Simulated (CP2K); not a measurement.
# BHSF2 (SMILES FB(F)S): PM3

What is the vertical singlet–triplet gap of BHSF2 at PM3? The job is set up through an ASE script.

The calculation is run with CP2K 2026.2.

1 further run of the same task is left out (it didn't finish).

**1. The molecule**

BHSF2 has 5 atoms, charge 0, and is taken as a singlet. SMILES: `FB(F)S`. Geometry: relaxed at GFN2-xTB.

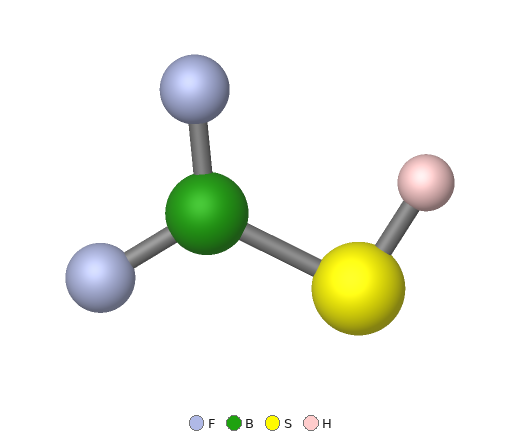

Viewed from a chosen angle; fluorine light blue, boron green, sulfur yellow, hydrogen pink.

**2. Energy and gradient at PM3**

Input file job.py:

```python
import numpy as np
from ase import Atoms
from ase.calculators.cp2k import CP2K

atoms = Atoms(['F', 'B', 'F', 'S', 'H'],
              positions=[(0.499310, -1.723240, 0.152020),
                         (0.060690, -0.486410, 0.205890),
                         (-0.580110, -0.151620, 1.309730),
                         (0.322370, 0.671210, -1.124190),
                         (-0.302260, 1.690060, -0.543450)])
atoms.set_cell([13.1, 15.4, 14.4])
atoms.center()
template = """
&FORCE_EVAL
  METHOD QS
  &DFT
    CHARGE 0
    MULTIPLICITY 1
    &QS
      METHOD PM3
      EPS_DEFAULT 1.0E-10
      &SE
        &COULOMB
          CUTOFF [angstrom] 50
          RC_RANGE [angstrom] 0
        &END COULOMB
        &EXCHANGE
          CUTOFF [angstrom] 50
          RC_RANGE [angstrom] 0
        &END EXCHANGE
      &END SE
    &END QS
    &POISSON
      PERIODIC NONE
      POISSON_SOLVER ANALYTIC
    &END POISSON
    &SCF
      SCF_GUESS ATOMIC
      EPS_SCF 1.0E-07
      MAX_SCF 80
      ADDED_MOS 2
      &DIAGONALIZATION
        ALGORITHM STANDARD
      &END DIAGONALIZATION
      &MIXING
        METHOD DIRECT_P_MIXING
        ALPHA 0.4
      &END MIXING
    &END SCF
    &PRINT
      &MOMENTS
        PERIODIC F
        REFERENCE COM
        MAX_MOMENT 1
      &END MOMENTS
      &MO ON
        ENERGIES T
        OCCUPATION_NUMBERS T
        NDIGITS 6
        &EACH
          QS_SCF 0
        &END EACH
        ADD_LAST NUMERIC
      &END MO
      &HIRSHFELD OFF
      &END HIRSHFELD
    &END PRINT
  &END DFT
  &SUBSYS
  &END SUBSYS
&END FORCE_EVAL
"""
cp2k = CP2K(command="cp2k.psmp -s", label="job", inp=template, basis_set=None, basis_set_file=None, potential_file=None, pseudo_potential=None, xc=None, cutoff=None, max_scf=None, charge=None, uks=False,
            force_eval_method=None, print_level="LOW", poisson_solver=None, stress_tensor=False)
atoms.calc = cp2k
e = atoms.get_potential_energy()
f = atoms.get_forces()
print(f"energy = {e:.6f} eV")
print("forces (eV/angstrom):")
for s, v in zip(atoms.get_chemical_symbols(), f):
    print(f"{s:2s} {v[0]:10.5f} {v[1]:10.5f} {v[2]:10.5f}")
```

Launch:

```console
$ OMP_NUM_THREADS=1 python job.py
```

Standard output:

```text
energy = -1143.632247 eV
forces (eV/angstrom):
F     0.20149   -1.27019    0.44579
B     0.15911    0.70903   -0.77856
F    -0.50972   -0.32678    1.26564
S     0.02374    0.88132   -0.67580
H     0.12537    0.00662   -0.25707
```

job.out:

```text
CP2K| version string:                                       CP2K version 2026.2
 CP2K| Input file name                                                   job.inp

 GLOBAL| Basis set file name                                           BASIS_SET
 GLOBAL| Potential file name                                           POTENTIAL
 GLOBAL| Coordinate file name                                      __STD_INPUT__
 GLOBAL| Method name                                                        CP2K
 GLOBAL| Project name                                                        job
 GLOBAL| Run type                                                   ENERGY_FORCE
 GLOBAL| FFT library                                                       FFTW3
 GLOBAL| Diagonalization library                                       ScaLAPACK
 GLOBAL| Global print level                                                  LOW
 GLOBAL| Total number of message passing processes                             1
 GLOBAL| Number of threads for this process                                    1
 GLOBAL| CPU model name                                 Intel(R) Xeon(R) 6975P-C

 GENERATE|  Preliminary Number of Bonds generated:                             0
 GENERATE|  Achieved consistency in connectivity generation.

 *** WARNING in qs_kind_types.F:2264 :: Information provided in the input ***
 *** file regarding BASIS for KIND <F> will be ignored!                   ***

 *** WARNING in qs_kind_types.F:2264 :: Information provided in the input ***
 *** file regarding BASIS for KIND <B> will be ignored!                   ***

 *** WARNING in qs_kind_types.F:2264 :: Information provided in the input ***
 *** file regarding BASIS for KIND <S> will be ignored!                   ***

 *** WARNING in qs_kind_types.F:2264 :: Information provided in the input ***
 *** file regarding BASIS for KIND <H> will be ignored!                   ***

[... 53 lines left out ...]
  Step     Update method      Time    Convergence         Total energy    Change
[... 21 lines left out ...]
  *** SCF run converged in    19 steps ***
[... 6 lines left out ...]
  Total energy [eV]:                                        -1143.63224734738924
[... 2 lines left out ...]
  Heat of formation [kcal/mol]:                              -168.32999719245848
[... 13 lines left out ...]
 SE_DIPOLE| Dipole type                                             non-periodic
 SE_DIPOLE| Moment [a.u.]           0.25841493      -0.33980864      -0.28543393
 SE_DIPOLE| Moment [Debye]          0.65682517      -0.86370734      -0.72550061
 SE_DIPOLE| Derivative [a.u.]       0.00000000       0.00000000       0.00000000

 ENERGY| Total FORCE_EVAL ( QS ) energy [hartree]            -42.027713598690909

 -------------------------------------------------------------------------------
 -                                                                             -
 -                                T I M I N G                                  -
 -                                                                             -
 -------------------------------------------------------------------------------
 SUBROUTINE                       CALLS  ASD         SELF TIME        TOTAL TIME
                                MAXIMUM       AVERAGE  MAXIMUM  AVERAGE  MAXIMUM
 CP2K                                 1  1.0    0.045    0.045    0.075    0.075
 qs_forces                            1  2.0    0.000    0.000    0.021    0.021
 qs_energies                          1  3.0    0.000    0.000    0.019    0.019
 scf_env_do_scf                       1  4.0    0.000    0.000    0.018    0.018
 scf_env_do_scf_inner_loop           19  5.0    0.001    0.001    0.018    0.018
 qs_scf_new_mos                      19  6.0    0.000    0.000    0.014    0.014
 calculate_dm_sparse                 19  7.0    0.000    0.000    0.008    0.008
 cp_dbcsr_plus_fm_fm_t               19  8.0    0.000    0.000    0.008    0.008
 dbcsr_multiply_generic              19  9.0    0.000    0.000    0.006    0.006
 read_input                           1  2.0    0.003    0.003    0.006    0.006
 make_m2s                            38 10.0    0.000    0.000    0.003    0.003
 rebuild_ks_matrix                   20  6.8    0.000    0.000    0.003    0.003
 build_se_fock_matrix                20  7.8    0.000    0.000    0.003    0.003
 qs_ks_update_qs_env                 19  6.0    0.000    0.000    0.003    0.003
 qs_init_subsys                       1  2.0    0.000    0.000    0.003    0.003
 -------------------------------------------------------------------------------

 -------------------------------------------------------------------------------
```

Wall time 1.4 s (1 thread of Intel Xeon 6975P-C (Granite Rapids), shared host); peak memory 0.18 GiB.

**3. The triplet at the same level**

Input file calc.py:

```python
import numpy as np
from ase import Atoms
from ase.calculators.cp2k import CP2K

atoms = Atoms(['F', 'B', 'F', 'S', 'H'],
              positions=[(0.499310, -1.723240, 0.152020),
                         (0.060690, -0.486410, 0.205890),
                         (-0.580110, -0.151620, 1.309730),
                         (0.322370, 0.671210, -1.124190),
                         (-0.302260, 1.690060, -0.543450)])
atoms.set_cell([13.1, 15.4, 14.4])
atoms.center()
inp = """
&FORCE_EVAL
  METHOD Quickstep
  &DFT
    CHARGE 0
    MULTIPLICITY 3
    SPIN_POLARIZED T
    &QS
      METHOD PM3
      EPS_DEFAULT 1.0E-10
      &SE
        &COULOMB
          CUTOFF [angstrom] 50
          RC_RANGE [angstrom] 0
        &END COULOMB
        &EXCHANGE
          CUTOFF [angstrom] 50
          RC_RANGE [angstrom] 0
        &END EXCHANGE
      &END SE
    &END QS
    &POISSON
      PERIODIC NONE
      POISSON_SOLVER ANALYTIC
    &END POISSON
    &SCF
      SCF_GUESS ATOMIC
      EPS_SCF 1.0E-07
      MAX_SCF 150
      ADDED_MOS 4
      &DIAGONALIZATION
        ALGORITHM STANDARD
      &END DIAGONALIZATION
      &MIXING
        METHOD DIRECT_P_MIXING
        ALPHA 0.4
      &END MIXING
    &END SCF
    &PRINT
      &MOMENTS
        PERIODIC F
        REFERENCE COM
        MAX_MOMENT 1
      &END MOMENTS
      &MO ON
        ENERGIES T
        OCCUPATION_NUMBERS T
        NDIGITS 6
        &EACH
          QS_SCF 0
        &END EACH
        ADD_LAST NUMERIC
      &END MO
      &HIRSHFELD OFF
      &END HIRSHFELD
    &END PRINT
  &END DFT
  &SUBSYS
  &END SUBSYS
&END FORCE_EVAL
"""
calc = CP2K(command="cp2k.psmp -s", label="mol", inp=inp, basis_set=None, basis_set_file=None, potential_file=None, pseudo_potential=None, xc=None, cutoff=None, max_scf=None, charge=None, uks=False,
            force_eval_method=None, print_level="LOW", poisson_solver=None, stress_tensor=False)
atoms.calc = calc
print("E / eV:", round(atoms.get_potential_energy(), 6))
forces = atoms.get_forces()
print(np.array2string(forces, precision=5, suppress_small=True))
print("largest force / (eV/A): %.4f" % np.linalg.norm(forces, axis=1).max())
```

Launch:

```console
$ OMP_NUM_THREADS=1 python calc.py
```

Standard output:

```text
E / eV: -1141.061796
[[ 0.24198 -1.38941  0.44528]
 [ 0.16345 -0.35971 -0.07176]
 [-0.48986 -0.1991   1.14724]
 [-0.16918  1.7319  -0.84993]
 [ 0.25361  0.21632 -0.67084]]
largest force / (eV/A): 1.9366
```

mol.out:

```text
CP2K| version string:                                       CP2K version 2026.2
 CP2K| Input file name                                                   mol.inp

 GLOBAL| Basis set file name                                           BASIS_SET
 GLOBAL| Potential file name                                           POTENTIAL
 GLOBAL| Coordinate file name                                      __STD_INPUT__
 GLOBAL| Method name                                                        CP2K
 GLOBAL| Project name                                                        mol
 GLOBAL| Run type                                                   ENERGY_FORCE
 GLOBAL| FFT library                                                       FFTW3
 GLOBAL| Diagonalization library                                       ScaLAPACK
 GLOBAL| Global print level                                                  LOW
 GLOBAL| Total number of message passing processes                             1
 GLOBAL| Number of threads for this process                                    1
 GLOBAL| CPU model name                                 Intel(R) Xeon(R) 6975P-C

 GENERATE|  Preliminary Number of Bonds generated:                             0
 GENERATE|  Achieved consistency in connectivity generation.

 *** WARNING in qs_kind_types.F:2264 :: Information provided in the input ***
 *** file regarding BASIS for KIND <F> will be ignored!                   ***

 *** WARNING in qs_kind_types.F:2264 :: Information provided in the input ***
 *** file regarding BASIS for KIND <B> will be ignored!                   ***

 *** WARNING in qs_kind_types.F:2264 :: Information provided in the input ***
 *** file regarding BASIS for KIND <S> will be ignored!                   ***

 *** WARNING in qs_kind_types.F:2264 :: Information provided in the input ***
 *** file regarding BASIS for KIND <H> will be ignored!                   ***

[... 61 lines left out ...]
  Step     Update method      Time    Convergence         Total energy    Change
[... 23 lines left out ...]
  *** SCF run converged in   136 steps ***
[... 6 lines left out ...]
  Total energy [eV]:                                        -1141.06179647552835
[... 2 lines left out ...]
  Heat of formation [kcal/mol]:                              -109.05398721593512
[... 25 lines left out ...]
 SE_DIPOLE| Dipole type                                             non-periodic
 SE_DIPOLE| Moment [a.u.]          -0.03491661      -0.67320910       0.54314760
 SE_DIPOLE| Moment [Debye]         -0.08874917      -1.71112669       1.38054337
 SE_DIPOLE| Derivative [a.u.]       0.00000000       0.00000000       0.00000000

 ENERGY| Total FORCE_EVAL ( QS ) energy [hartree]            -41.933251263169545

 -------------------------------------------------------------------------------
 -                                                                             -
 -                                T I M I N G                                  -
 -                                                                             -
 -------------------------------------------------------------------------------
 SUBROUTINE                       CALLS  ASD         SELF TIME        TOTAL TIME
                                MAXIMUM       AVERAGE  MAXIMUM  AVERAGE  MAXIMUM
 CP2K                                 1  1.0    0.033    0.033    0.305    0.305
 qs_forces                            1  2.0    0.000    0.000    0.259    0.259
 qs_energies                          1  3.0    0.000    0.000    0.257    0.257
 scf_env_do_scf                       1  4.0    0.000    0.000    0.256    0.256
 scf_env_do_scf_inner_loop          136  5.0    0.005    0.005    0.256    0.256
 qs_scf_new_mos                     136  6.0    0.001    0.001    0.201    0.201
 calculate_dm_sparse                272  7.0    0.001    0.001    0.122    0.122
 cp_dbcsr_plus_fm_fm_t              272  8.0    0.002    0.002    0.121    0.121
 dbcsr_multiply_generic             272  9.0    0.005    0.005    0.090    0.090
 make_m2s                           544 10.0    0.003    0.003    0.052    0.052
 qs_ks_update_qs_env                136  6.0    0.000    0.000    0.042    0.042
 rebuild_ks_matrix                  137  7.0    0.000    0.000    0.040    0.040
 build_se_fock_matrix               137  8.0    0.001    0.001    0.040    0.040
 dbcsr_complete_redistribute        816  9.3    0.013    0.013    0.034    0.034
 build_fock_matrix_coulomb          137  9.0    0.005    0.005    0.033    0.033
 -------------------------------------------------------------------------------

 -------------------------------------------------------------------------------
```

Run time: 1.6 s. Hardware: 1 thread of Intel Xeon 6975P-C (Granite Rapids), shared host; peak memory 0.18 GiB.

**4. Outcome**

At PM3:

| quantity | value |
| --- | --- |
| singlet: total energy | -42.02771 Eh |
| singlet: dipole moment | 1.31 D |
| singlet: HOMO energy | -10.46 eV |
| singlet: LUMO energy | -1.28 eV |
| singlet: HOMO–LUMO gap | 9.18 eV |
| singlet: heat of formation | -168.3 kcal/mol |
| triplet: total energy | -41.93325 Eh |
| triplet: dipole moment | 2.20 D |
| triplet: HOMO energy (highest over α and β) | -7.75 eV |
| triplet: LUMO energy (lowest over α and β) | -3.04 eV |
| triplet: heat of formation | -109.1 kcal/mol |
| vertical energy of the triplet above the singlet | 2.570 eV |

At this shape the triplet lies 2.57 eV (59 kcal/mol) above the singlet.
